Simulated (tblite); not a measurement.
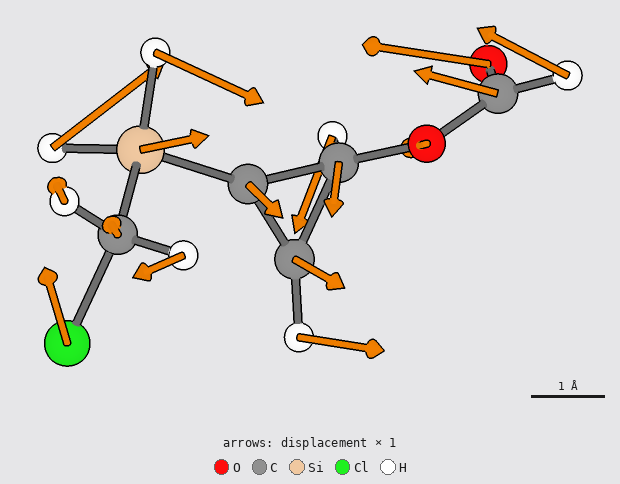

A relaxation of C5H7ClO2Si. The starting structure is drawn; orange arrows show the displacements, at their true length. The two geometries are superimposed by the best rigid fit.

A ball-and-stick model, seen at a tilt.

All numbers below come from GFN2-xTB geometry optimisation, gas phase (tblite). 

### Which element moves most?

Oxygen: up to 2.78 Å, against 2.00 Å for hydrogen.

### What did the optimiser do to the structure, and how much energy did it gain?

The atom that moves furthest after the best rigid fit is an O atom (2.78 Å). By element the largest moves are O 2.78 Å, H 2.00 Å, Cl 1.64 Å, C 1.21 Å, Si 1.02 Å. Among the contacts that change: O–Si 5.733 → 2.656 Å, C–O 1.382 → 1.305 Å, C–Si 1.851 → 1.923 Å, C–O 1.260 → 1.203 Å. Bond angles that change, for instance: C–C–Si 153.6° → 138.2°, C–C–Si 143.5° → 156.3°, O–C–H 121.5° → 108.9°. Among other motions, torsion angles change about C–O by about 135°. Over 255 geometry steps the energy falls by 18.4 kcal/mol.

The GFN2-xTB geometry optimisation behind this (16 atoms in its input) took 3.8 s on one thread of Arm Neoverse N1, with a peak memory of 0.18 GiB. The host was shared, so the time is rough.
